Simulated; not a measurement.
# Run report: BSiPNH₇, molecular dynamics

- system: BSiPNH₇
- method: RKS r2SCAN, rpa/def2-SVP

The geometry comes from this level: PBE0-D4/def2-TZVP.

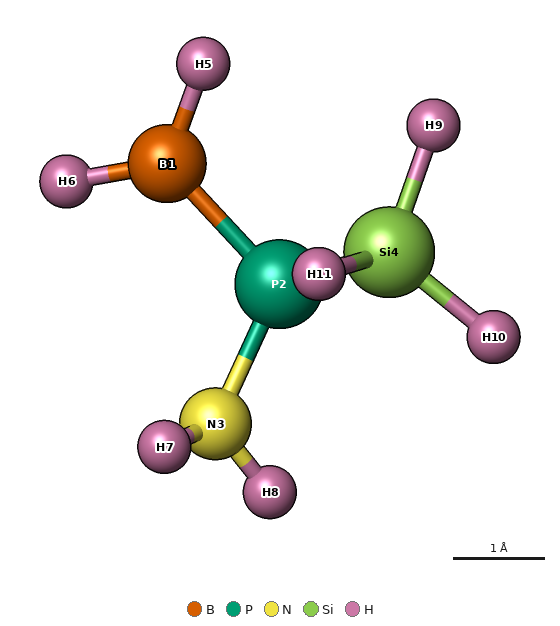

Fig. 1: The starting structure (ball-and-stick view, seen at a tilt; atoms are numbered from 1 in the order of the input).

**Input**
```yaml
crystal:
  periodic: [false, false, false]
  atoms:
    - {symbol: B, position_ang: [-1.106542, 1.564354, 0.083569]}
    - {symbol: P, position_ang: [-0.723879, -0.207782, 0.280647]}
    - {symbol: N, position_ang: [-0.111027, -0.571156, 1.822375]}
    - {symbol: Si, position_ang: [0.757749, -0.734845, -1.315877]}
    - {symbol: H, position_ang: [-1.303863, 1.937289, -1.034517]}
    - {symbol: H, position_ang: [-1.273034, 2.281426, 1.022630]}
    - {symbol: H, position_ang: [0.780817, -0.181735, 2.086332]}
    - {symbol: H, position_ang: [-0.193958, -1.534591, 2.105238]}
    - {symbol: H, position_ang: [0.205776, -0.285772, -2.618732]}
    - {symbol: H, position_ang: [0.942878, -2.210275, -1.327797]}
    - {symbol: H, position_ang: [2.090583, -0.113813, -1.083167]}
basis:
  gaussian: {orbitals: def2-SVP}
hamiltonian: {xc: {name: r2SCAN}}
correlation: {method: rpa}
md: {timestep: 1 fs, n_steps: 50, ensemble: nvt_langevin, temperature: 300, initial_velocities: maxwell_boltzmann, friction: 0.01, seed: 882}
```

Launch command:
```bash
dft run in.yaml --threads 2 --pin off --events-out ev --progress --plain --max-ram 4352MiB
```

**The program's output**
```
Error: forces are implemented only for Hartree–Fock and Kohn–Sham states of molecules, for MP2, coupled cluster and FCI on these and for active spaces without a correction or with SC-NEVPT2: ask for no forces
```

**What the run reported**

| quantity | value |
| --- | --- |
| outcome | refused by the program |
| hardware | 2 threads of Arm Neoverse V1, 23 GiB of memory available, shared host |

**Diagnosis**

The program refused the input: “forces are implemented only for Hartree–Fock and Kohn–Sham states of molecules, for MP2, coupled cluster and FCI on these and for active spaces without a correction or with SC-NEVPT2: ask for no forces”

Time and hardware: the run behind this (11 atoms in its input) lasted 0.05 s of wall time on 2 threads of Arm Neoverse V1. The machine was shared with other jobs. The program was a development build.
